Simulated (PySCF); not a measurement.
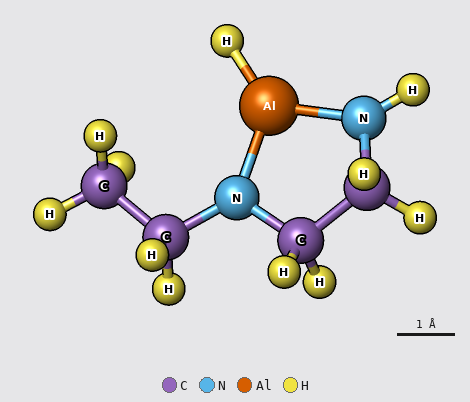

*The structure (ball-and-stick view, seen at a tilt). Sticks mark near contacts.*

# NMR shielding calculation, with input and output: C₄H₁₁AlN₂

C₄H₁₁AlN₂, computed with GIAO PBE0/pcSseg-1 NMR shielding, non-relativistic, IEF-PCM tetrahydrofuran (PySCF 2.14.0).

The geometry comes from this level: GFN2-xTB, coordinate held. Figures and captions count atoms from 1; the log counts them from 0 in places.

**What the program printed**
```
coarse grid: 14912 points
cycle   1  E = -510.4266099456  dE =  6.904e-01  |g| = 5.672e-01  |ddm| = 3.742e+00
cycle   2  E = -510.3500331916  dE =  7.658e-02  |g| = 8.206e-01  |ddm| = 1.141e+00
cycle   3  E = -510.5035622084  dE = -1.535e-01  |g| = 7.201e-02  |ddm| = 7.122e-01
cycle   4  E = -510.5044486950  dE = -8.865e-04  |g| = 3.272e-02  |ddm| = 6.545e-02
cycle   5  E = -510.5046850941  dE = -2.364e-04  |g| = 7.030e-03  |ddm| = 2.552e-02
cycle   6  E = -510.5046923012  dE = -7.207e-06  |g| = 3.822e-03  |ddm| = 7.317e-03
cycle   7  E = -510.5046954947  dE = -3.194e-06  |g| = 2.730e-04  |ddm| = 3.012e-03
final grid: 137800 points
cycle   8  E = -510.5428624916  dE = -3.295e-05  |g| = 8.595e-03  |ddm| = 2.587e-02
cycle   9  E = -510.5428524987  dE =  9.993e-06  |g| = 1.081e-02  |ddm| = 1.634e-02
cycle  10  E = -510.5428811711  dE = -2.867e-05  |g| = 1.273e-03  |ddm| = 9.403e-03
cycle  11  E = -510.5428814947  dE = -3.237e-07  |g| = 2.051e-04  |ddm| = 9.268e-04
cycle  12  E = -510.5428815024  dE = -7.713e-09  |g| = 6.651e-05  |ddm| = 1.820e-04
cycle  13  E = -510.5428815031  dE = -7.030e-10  |g| = 3.214e-05  |ddm| = 7.115e-05
cycle  14  E = -510.5428815034  dE = -2.233e-10  |g| = 2.941e-06  |ddm| = 2.625e-05
```

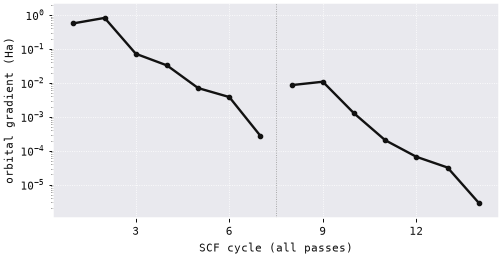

*Convergence of the self-consistent field: orbital gradient against the SCF cycle. The dotted line marks the change from a coarse to the final integration grid.*

The first 7 cycles use a coarse grid, the final grid takes over at cycle 8, and the field converges after 14 cycles in all.

```
converged SCF energy = -510.5428815034

GIAO shielding tensors (ppm)
atom      isotropic    diamagn.    paramagn.     s11        s22        s33       span
  0 C      165.427     248.795     -83.367    150.211    162.208    183.862     33.650
  1 C      135.959     242.079    -106.120    115.985    125.246    166.645     50.660
  2 N      189.945     327.830    -137.885    160.593    179.503    229.740     69.147
  3 C      130.632     242.794    -112.162    108.417    123.351    160.129     51.713
  4 C      137.900     243.452    -105.552    119.621    132.802    161.277     41.656
  5 N      229.996     322.889     -92.893    202.989    220.864    266.133     63.144
  6 Al     396.020     799.282    -403.261    355.281    368.256    464.525    109.244
  7 H       30.264      30.468      -0.205     26.512     29.240     35.040      8.528
  8 H       30.294      30.627      -0.332     26.763     29.062     35.058      8.294
  9 H       30.162      27.537       2.626     25.890     27.231     37.366     11.477
 10 H       28.691      29.676      -0.985     24.464     27.116     34.493     10.029
 11 H       28.786      29.997      -1.211     24.453     27.344     34.561     10.109
 12 H       27.953      30.069      -2.116     22.998     26.364     34.497     11.499
 13 H       28.752      30.403      -1.651     25.002     27.668     33.585      8.583
 14 H       27.861      29.629      -1.767     22.197     26.786     34.601     12.403
 15 H       28.165      28.607      -0.442     23.595     26.810     34.090     10.496
 16 H       30.437      31.417      -0.980     22.614     27.099     41.597     18.983
 17 H       27.716      31.052      -3.336     23.671     25.679     33.797     10.127
```

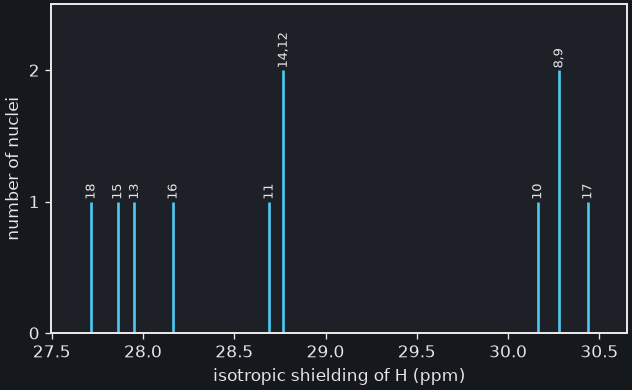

*Isotropic shieldings of the hydrogen nuclei in this fixed geometry, labelled by atom number; shielding grows to the right, so chemical shift grows to the left.*

The least shielded is H18 (27.7 ppm), the most shielded H17 (30.4 ppm).

This output came from the following input.

**Input file**
```
{"job": {"kind": "nmr", "xc": "PBE0", "basis": "pcSseg-1", "solvent": "tetrahydrofuran", "every": 1, "pop": false}, "charge": 0, "multiplicity": 1}
C      2.552320    -0.317388     0.190908
C      1.482234     0.154671    -0.779189
N      0.181147    -0.077301    -0.198453
C     -0.938538     0.366448    -1.018776
C     -2.221472     0.508506    -0.170403
N     -2.168814    -0.377766     0.999137
Al    -0.460755    -0.741493     1.334607
H      2.391343    -1.371813     0.415171
H      2.469481     0.245144     1.120831
H      3.547801    -0.184656    -0.225672
H      1.579888    -0.386256    -1.734283
H      1.619048     1.225956    -0.996773
H     -1.118402    -0.350446    -1.833746
H     -0.711304     1.335241    -1.485093
H     -2.321443     1.555886     0.145765
H     -3.087841     0.269707    -0.798666
H     -3.079428    -0.472053     1.426370
H      0.255780    -1.380681     2.501683
```

The first line tells a small driver script what to run in PySCF; the rest is the geometry in Å.

Run as:
```bash
OMP_NUM_THREADS=1 python <driver script> task.json out
```

**Results in brief**

```json
{"quantity": "outcome", "value": "converged"}
{"quantity": "total energy", "value": "−510.542882 hartree"}
{"quantity": "HOMO", "value": "−5.55 eV"}
{"quantity": "LUMO", "value": "0.25 eV"}
{"quantity": "dipole moment", "value": "0.64 D"}
{"quantity": "isotropic shielding, C", "value": "130.6 to 165.4 ppm"}
{"quantity": "isotropic shielding, N", "value": "189.9 to 230.0 ppm"}
{"quantity": "isotropic shielding, Al", "value": "396.0 ppm"}
{"quantity": "isotropic shielding, H", "value": "27.7 to 30.4 ppm"}
{"quantity": "hardware", "value": "1 CPU thread, shared host"}
{"quantity": "wall time", "value": "26 s"}
{"quantity": "peak memory", "value": "1 GiB"}
```

Hardware: one thread of Arm Neoverse V1. The machine was shared with other jobs.
